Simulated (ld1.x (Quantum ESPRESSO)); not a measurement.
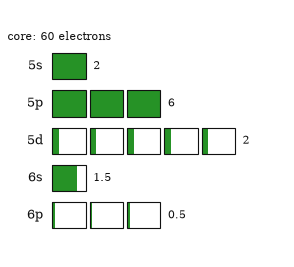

The valence shells of the reference configuration: a box for each of the 2l + 1 orbitals, shaded by the share of the shell that is filled, with the electron count at the right. The shells are those of the unaltered input.

Hf: pseudopotential generation

Hafnium (Hf, Z = 72), core [Kr] 4d10 4f14, reference valence 5s2 5p6 5d2 6s1.5 6p0.5, valence charge 12. (This line and the method describe the unaltered input from which the odd one was made.) Level asked for: PAW potential, PBE, scalar-relativistic, made with ld1.x (Quantum ESPRESSO) 7.5.

### The input
```
 &input
   title='Hf', zed=72., rel=3, dft='PBE', iswitch=3,
   config='[Xe] 4f14 5d2 6s1.5 6p0.5',
   nld=3, rlderiv=3.65, eminld=-7.0, emaxld=5.0, deld=0.02
 /
 &inputp
   pseudotype=3, lpaw=.true., tm=.true., lloc=-1, rcloc=1.60,
   nlcc=.false.,
   which_augfun='BESSEL', rmatch_augfun=1.50,
   file_pseudopw='Hf.UPF', file_wfcaegen='ae.wfc', file_wfcncgen='nc.wfc', file_beta='beta', file_chi='chi', file_wfcusgen='us.wfc'
 /
6
5S  1  0   2.00   0.00  1.45  1.95  0.0
6S  2  0   1.50   0.00  1.45  1.95  0.0
5P  2  1   6.00   0.00  1.75  2.20  0.0
6P  3  1   0.50   0.00  1.75  2.20  0.0
5D  3  2   2.00   0.00  3.20  3.35  0.0
5D  3  2   0.00   2.35  3.20  3.35  0.0
 &test
   configts(1)='5s2 5p6 5d2 6s1.5 6p0.5'
 /
```

Hardware: 1 CPU thread, shared host.

Launched with:
```bash
ld1.x < Hf.in > Hf.out
```

### The program's output
```
     Program LD1 v.7.5

 %%%%%%%%%%%%%%%%%%%%%%%%%%%%%%%%%%%%%%%%%%%%%%%%%%%%%%%%%%%%%%%%%%%%%%%%%%%%%%
     Error in routine ld1_readin (1):
     wrong rel
 %%%%%%%%%%%%%%%%%%%%%%%%%%%%%%%%%%%%%%%%%%%%%%%%%%%%%%%%%%%%%%%%%%%%%%%%%%%%%%

     stopping ...
```

### Outcome

- outcome: refused by the program

### Diagnosis

The input is odd on purpose: rel changed from 1 to 3. The generator stopped with the message “ld1_readin: wrong rel”.

The calculation behind this lasted 0.55 s of wall time on one thread (processor not recorded).
